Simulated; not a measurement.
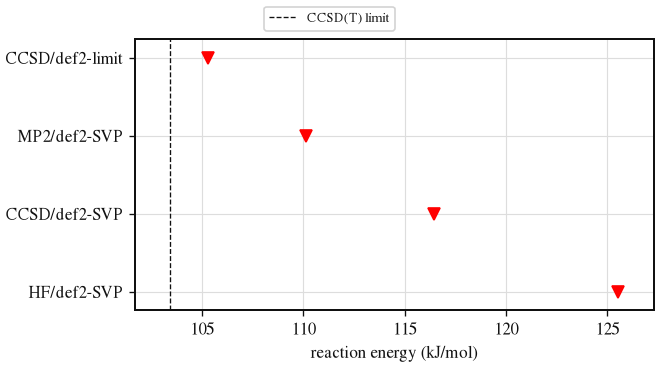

Electronic reaction energy of CH₆B₂SSi ([SiH3]SB1BC1) + CH₄S (CS) → CH₄B₂ (B1BC1) + CH₆S₂Si ([SiH3]SCS) (SMILES in brackets) at several levels (functionals in def2-TZVPP unless a basis is named), isolated molecules at PBE0-D4 triple-zeta geometries, minima by their frequencies, no zero-point or thermal terms. The line is frozen-core CCSD(T) at the basis limit (MP2 extrapolated from triple and quadruple zeta, plus CCSD(T) less MP2 in a smaller set). The distance of MP2/def2-SVP, CCSD/def2-SVP and HF/def2-SVP to the limit includes basis error. The limit lies 5.5 kJ/mol from CCSD(T)/def2-TZVPP, so the line itself is uncertain by a part of that.

Question: What range do the values span, the line included?

Answer: From 103.4 kJ/mol (CCSD(T) limit) to 125.5 kJ/mol (HF/def2-SVP).

Question: Which level comes closest to the line (CCSD(T) limit), and which misses most?

Answer: Closest CCSD/def2-limit (105.3 kJ/mol), against 103.4 kJ/mol; farthest HF/def2-SVP (125.5 kJ/mol).

Known limits of this run: one conformer of each flexible molecule.
